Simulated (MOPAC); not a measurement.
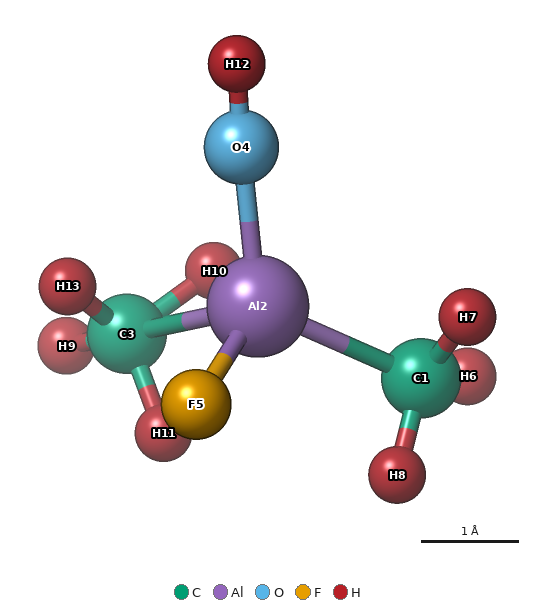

**Figure 1.** The structure (ball-and-stick view, seen at a tilt; atoms are numbered from 1 in the order of the input). Sticks mark near contacts.

**C2H8AlFO (charge +1): single-point calculation**

System: C2H8AlFO, charge +1, multiplicity 2.
Method: PM7, unrestricted, dispersion built in (MOPAC 23.2.5).

The geometry was optimised with PM7.

### What the program printed
```
MOPAC v23.2.5
PM7 CALCULATION RESULTS

 *  PM7        - The PM7 Hamiltonian to be used
 *  DOUBLET    - SPIN STATE DEFINED AS A DOUBLET
 *  UHF        - UNRESTRICTED HARTREE-FOCK CALCULATION
 *
 *
 *
 *                 CHARGE ON SYSTEM = +1
 *
 *
 *
 *  1SCF       - DO 1 SCF AND THEN STOP
 *  THREADS=1  - MULTI-THREADING NOT USED
 *  AUX        - OUTPUT AUXILIARY INFORMATION
 *  DISP       - PRINT DISPERSION AND HYDROGEN BOND ENERGIES
DOUBLET UHF DISP 1SCF CHARGE=1 PM7 THREADS=1 AUX(PRECISION=6)
 C2H8AlFO energy

   ATOM   CHEMICAL          X               Y               Z
  NUMBER   SYMBOL      (ANGSTROMS)     (ANGSTROMS)     (ANGSTROMS)

     1       C         -1.63292500  *  -0.20005600  *  -0.81467200  *
     2      Al          0.15159000  *   0.63570800  *  -0.21732100  *
     3       C          1.13223900  *  -1.27577700  *   0.39828900  *
     4       O          0.26410200  *   1.58171300  *   1.18431500  *
     5       F          1.08799000  *   1.13436600  *  -1.47938100  *
     6       H         -2.30144800  *  -0.96353700  *  -0.50981600  *
     7       H         -1.98420800  *   0.84251600  *  -0.60853500  *
     8       H         -1.23329200  *  -0.29931400  *  -1.83751600  *
     9       H          1.56994800  *  -2.22028400  *   0.71740400  *
    10       H          0.14286800  *  -1.12861400  *   0.96824300  *
    11       H          0.90513800  *  -1.34676000  *  -0.72016900  *
    12       H          0.29634400  *   2.13700400  *   1.88795400  *
    13       H          1.86758400  *  -0.43721300  *   0.62577300  *

          CARTESIAN COORDINATES

    NO.       ATOM           X           Y           Z

     1         C         -1.6329     -0.2001     -0.8147
     2        Al          0.1516      0.6357     -0.2173
     3         C          1.1322     -1.2758      0.3983
     4         O          0.2641      1.5817      1.1843
     5         F          1.0880      1.1344     -1.4794
     6         H         -2.3014     -0.9635     -0.5098
     7         H         -1.9842      0.8425     -0.6085
     8         H         -1.2333     -0.2993     -1.8375
     9         H          1.5699     -2.2203      0.7174
    10         H          0.1429     -1.1286      0.9682
    11         H          0.9051     -1.3468     -0.7202
    12         H          0.2963      2.1370      1.8880
    13         H          1.8676     -0.4372      0.6258

           Empirical Formula: C2 H8 O Al F  =    13 atoms

      MOLECULAR POINT GROUP   :   C1

 DOUBLET STATE CALCULATION

          UHF CALCULATION, NO. OF ALPHA ELECTRONS =   16
                           NO. OF BETA  ELECTRONS =   15

 -------------------------------------------------------------------------------
 DOUBLET UHF DISP 1SCF CHARGE=1 PM7 THREADS=1 AUX(PRECISION=6)
 C2H8AlFO energy

     1SCF WAS SPECIFIED, SO BFGS WAS NOT USED
     SCF FIELD WAS ACHIEVED

                              PM7 CALCULATION

          FINAL HEAT OF FORMATION =        -28.87957 KCAL/MOL =    -120.83212 KJ/MOL

          TOTAL ENERGY            =     -27134.36968 KCAL/MOL = ELECTRONIC ENERGY + CORE-CORE REPULSION
          ENERGY OF ATOMS         =      27106.21285 KCAL/MOL
                              SUM =        -28.15683 KCAL/MOL
          DISPERSION ENERGY       =         -0.72274 KCAL/MOL
                              SUM =        -28.87957 KCAL/MOL = FINAL HEAT OF FORMATION

          TOTAL ENERGY            =      -1176.65764 EV
          ELECTRONIC ENERGY       =      -3530.21740 EV
          CORE-CORE REPULSION     =       2353.55977 EV
          COSMO AREA              =        129.95 SQUARE ANGSTROMS
          COSMO VOLUME            =        120.48 CUBIC ANGSTROMS

          IONIZATION POTENTIAL    =         17.379623 EV
          ALPHA SOMO LUMO (EV)    =        -17.393 -3.232
          BETA  SOMO LUMO (EV)    =        -17.380 -8.575
          NO. OF ALPHA ELECTRONS  =         16
          NO. OF BETA  ELECTRONS  =         15
          MOLECULAR WEIGHT        =         94.0645         POINT GROUP:  C1

          MOLECULAR DIMENSIONS (Angstroms)

            Atom       Atom       Distance
            H     9    H     7     4.87554
            H     8    H    12     4.66875
            H     6    F     5     3.78185

          SCF CALCULATIONS        =          1

          WALL-CLOCK TIME         =      0.031 SECONDS
          COMPUTATION TIME        =      0.035 SECONDS

   ATOM   CHEMICAL          X               Y               Z
  NUMBER   SYMBOL      (ANGSTROMS)     (ANGSTROMS)     (ANGSTROMS)

     1       C         -1.63292500  *  -0.20005600  *  -0.81467200  *
     2      Al          0.15159000  *   0.63570800  *  -0.21732100  *
     3       C          1.13223900  *  -1.27577700  *   0.39828900  *
     4       O          0.26410200  *   1.58171300  *   1.18431500  *
     5       F          1.08799000  *   1.13436600  *  -1.47938100  *
     6       H         -2.30144800  *  -0.96353700  *  -0.50981600  *
     7       H         -1.98420800  *   0.84251600  *  -0.60853500  *
     8       H         -1.23329200  *  -0.29931400  *  -1.83751600  *
     9       H          1.56994800  *  -2.22028400  *   0.71740400  *
    10       H          0.14286800  *  -1.12861400  *   0.96824300  *
    11       H          0.90513800  *  -1.34676000  *  -0.72016900  *
    12       H          0.29634400  *   2.13700400  *   1.88795400  *
    13       H          1.86758400  *  -0.43721300  *   0.62577300  *

                             CARTESIAN COORDINATES

   1    C       -1.632925000    -0.200056000    -0.814672000
   2   Al        0.151590000     0.635708000    -0.217321000
   3    C        1.132239000    -1.275777000     0.398289000
   4    O        0.264102000     1.581713000     1.184315000
   5    F        1.087990000     1.134366000    -1.479381000
   6    H       -2.301448000    -0.963537000    -0.509816000
   7    H       -1.984208000     0.842516000    -0.608535000
   8    H       -1.233292000    -0.299314000    -1.837516000
   9    H        1.569948000    -2.220284000     0.717404000
  10    H        0.142868000    -1.128614000     0.968243000
  11    H        0.905138000    -1.346760000    -0.720169000
  12    H        0.296344000     2.137004000     1.887954000
  13    H        1.867584000    -0.437213000     0.625773000

           Empirical Formula: C2 H8 O Al F  =    13 atoms

      MOLECULAR POINT GROUP   :   C1

          ALPHA EIGENVALUES
 -43.61136 -34.11548 -33.06038 -31.90214 -22.99772 -22.14395 -21.92205 -21.10553
 -20.62160 -20.42507 -19.92763 -19.32003 -18.95240 -18.09293 -17.67205 -17.39326
  -3.23193  -2.47469  -2.17957  -1.31074  -1.11733  -0.83647  -0.51642  -0.24467
  -0.16124   0.31370   0.98389   1.84103  12.86829  13.07744  13.76288  15.00362
  15.99242

           BETA EIGENVALUES
 -43.59399 -34.06778 -32.73369 -31.61003 -22.94814 -21.90039 -21.70174 -21.05081
 -20.54181 -20.26608 -19.80364 -19.25363 -18.69017 -17.72764 -17.37962  -8.57480
  -3.00218  -2.43161  -2.11526  -1.14990  -0.98919  -0.70208  -0.48815  -0.23280
  -0.00791   0.33211   0.98577   1.84640  12.98761  13.23217  14.14199  15.14006
  16.07591

              NET ATOMIC CHARGES AND DIPOLE CONTRIBUTIONS

  ATOM NO.   TYPE          CHARGE      No. of ELECS.   s-Pop       p-Pop       d-Pop
    1          C          -0.273330        4.2733     1.12020     3.15313
    2         Al           0.764856        2.2351     0.17714     1.03512     1.02288
    3          C          -0.463203        4.4632     1.03003     3.43318
    4          O          -0.646326        6.6463     1.58579     5.06053
    5          F          -0.390053        7.3901     1.90265     5.48740
    6          H           0.215267        0.7847     0.78473
    7          H           0.244462        0.7555     0.75554
    8          H           0.243751        0.7562     0.75625
    9          H           0.238993        0.7610     0.76101
   10          H           0.199560        0.8004     0.80044
   11          H           0.205929        0.7941     0.79407
   12          H           0.411815        0.5882     0.58818
   13          H           0.248281        0.7517     0.75172
 DIPOLE           X         Y         Z       TOTAL
 POINT-CHG.    -4.317    -5.401     1.602     7.098
 HYBRID        -0.723     0.226    -0.526     0.922
 SUM           -5.040    -5.175     1.076     7.304

          ATOMIC ORBITAL ELECTRON POPULATIONS

     Atom    s        px        py        pz      x^2-y^2     xz        z^2       yz        xy
    1  C   1.12020   1.00462   1.12616   1.02235
    2 Al   0.17714   0.34990   0.32669   0.35853   0.19009   0.21042   0.21799   0.22532   0.17906
    3  C   1.03003   1.11161   1.21332   1.10824
    4  O   1.58579   1.79890   1.66821   1.59343
    5  F   1.90265   1.81777   1.84424   1.82539
    6  H   0.78473
    7  H   0.75554
    8  H   0.75625
    9  H   0.76101
   10  H   0.80044
   11  H   0.79407
   12  H   0.58818
   13  H   0.75172

                    (SZ)    =    0.500000
                    (S**2)  =    0.751292

          ATOMIC ORBITAL SPIN POPULATIONS

    Atom   Total    s     px     py     pz   x^2-y^2  xz     z^2    yz     xy
         Atomic
    1  C  0.8887  0.022  0.488  0.045  0.334
    2 Al  0.0909  0.015  0.026  0.018 -0.001  0.001  0.000  0.005  0.001  0.024
    3  C  0.0165  0.000  0.014  0.002  0.000
    4  O  0.0017  0.001  0.001 -0.000  0.000
    5  F  0.0051  0.000  0.006 -0.000 -0.001
    6  H -0.0188 -0.019
    7  H  0.0095  0.009
    8  H  0.0048  0.005
    9  H -0.0003 -0.000
   10  H -0.0011 -0.001
   11  H -0.0004 -0.000
   12  H  0.0001  0.000
   13  H  0.0035  0.003

 *                    *
 * JOB ENDED NORMALLY *
 *                    *

 TOTAL JOB TIME:             0.05 SECONDS

 == MOPAC DONE ==
```

This output came from the following input.

### Input (calc.mop)
```
DOUBLET UHF DISP 1SCF CHARGE=1 PM7 THREADS=1 AUX(PRECISION=6)
C2H8AlFO energy

C     -1.632925 +1    -0.200056 +1    -0.814672 +1
Al     0.151590 +1     0.635708 +1    -0.217321 +1
C      1.132239 +1    -1.275777 +1     0.398289 +1
O      0.264102 +1     1.581713 +1     1.184315 +1
F      1.087990 +1     1.134366 +1    -1.479381 +1
H     -2.301448 +1    -0.963537 +1    -0.509816 +1
H     -1.984208 +1     0.842516 +1    -0.608535 +1
H     -1.233292 +1    -0.299314 +1    -1.837516 +1
H      1.569948 +1    -2.220284 +1     0.717404 +1
H      0.142868 +1    -1.128614 +1     0.968243 +1
H      0.905138 +1    -1.346760 +1    -0.720169 +1
H      0.296344 +1     2.137004 +1     1.887954 +1
H      1.867584 +1    -0.437213 +1     0.625773 +1
```

Launch command:
```bash
mopac calc.mop
```

### Summary

| quantity | value |
| --- | --- |
| outcome | converged |
| total energy | −43.241371 hartree |
| dispersion energy | −0.001152 hartree |
| heat of formation | −28.88 kcal/mol |
| basis functions | 33 |
| ⟨S²⟩ | 0.751 |
| hardware | 1 thread of AMD EPYC (Zen 3), 64 GiB of memory available, shared host |
| peak memory | 0.065 GiB |

### Notes

MOPAC's energies along a path are heats of formation.
